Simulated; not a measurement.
## NbGa2 (built on the sites of a database entry of NbB2): heat capacity C_V against temperature, fitted and tested on a withheld row

System: NbGa2 (built on the sites of a database entry of NbB2), 1 Nb and 2 Ga in the cell, space group P6/mmm. Cell as run: a = 4.435, b = 4.435, c = 2.761 Å, angles 90.0, 90.0, 120.0°, 3 atoms. From the study “NbGa2 (built on the sites of a database entry of NbB2): from the cell to its phonons”.

Method: DFT PBE+D3(BJ), scalar-relativistic, plane waves, PAW. Settings shared by all rows: cutoff 420 eV, 12×12×16 k-mesh, 3×3×4 q-mesh, Methfessel-Paxton occupations, smearing width 0.2 eV. The phonon runs are without spin polarisation, although the cell has an odd electron count. The starting cell was built on a prototype and not taken from a measurement, so the phase need not exist. These are harmonic frequencies at zero temperature: anharmonic shifts, linewidths and thermal expansion are left out.

Harmonic thermodynamic functions per atom, from the density of states. Interpolated from a 3×3×4 q mesh.

Results; the value marked ? is withheld:

| temperature (K) | heat capacity C_V (J/mol-atom/K) |
| --- | --- |
| 0 | 0.00 |
| 50 | 7.40 |
| 100 | 16.54 |
| 200 | 22.25 |
| 300 | ? |
| 400 | 24.22 |
| 500 | 24.48 |
| 600 | 24.62 |
| 700 | 24.70 |
| 800 | 24.76 |
| 900 | 24.80 |
| 1000 | 24.82 |

Choose a law, fit it, and give the withheld heat capacity C_V (temperature = 300 K).

**Law.** At high temperature the harmonic heat capacity approaches 3R as C_V = 3R (1 − Θ²/20T² + b/T⁴), a parabola in 1/T², with Θ the second-moment Debye temperature. Only rows above 0.85 × 3R are used. In symbols, C_V = c0 + c1 w + c2 w², w = 10⁴/T², with heat capacity C_V in J/mol-atom/K.

**Fit.** Least squares on 8 rows gives c0 = 24.9413, c1 = -11.7544 and c2 = 3.9557.

| temperature (K) | w | computed | fit | computed − fit |
| --- | --- | --- | --- | --- |
| 200 | 0.25 | 22.25 | 22.250 | 0.000 |
| 400 | 0.0625 | 24.22 | 24.222 | -0.002 |
| 500 | 0.04 | 24.48 | 24.477 | 0.003 |
| 600 | 0.027778 | 24.62 | 24.618 | 0.002 |
| 700 | 0.020408 | 24.70 | 24.703 | -0.003 |
| 800 | 0.015625 | 24.76 | 24.759 | 0.001 |
| 900 | 0.012346 | 24.80 | 24.797 | 0.003 |
| 1000 | 0.01 | 24.82 | 24.824 | -0.004 |

The intercept, 24.94, stands against 3R = 24.94 J/(mol K). From the linear term, Θ = √(−20 × 10⁴ c1 / c0) = 307 K.

**Prediction.** At temperature = 300 K, w = 0.11111, so the law predicts 23.684 J/mol-atom/K. The computed value is 23.68 J/mol-atom/K, within one unit of its last digit of the prediction. The row lies between fitted rows, so this is an interpolation. The miss is of the size of the rounding of the printed values.

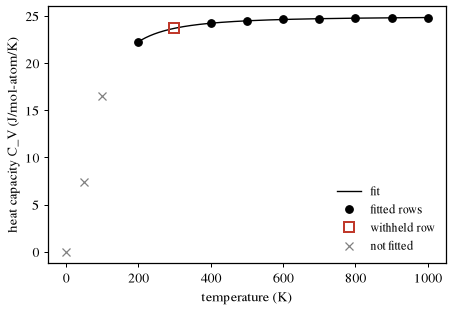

The rows, the fitted law and the withheld row.

Run time: 14 min on 8 threads of Arm Neoverse N1, shared host (DFPT phonons, PBE+D3(BJ), NbGa2, 3 atoms, k-mesh 12×12×16, cutoff 420 eV, q-mesh 3×3×4).

[Hosts, paths, dates, database ids (printed as entryN), source tags and the programs' standing remarks are cut or masked in the printed files.]
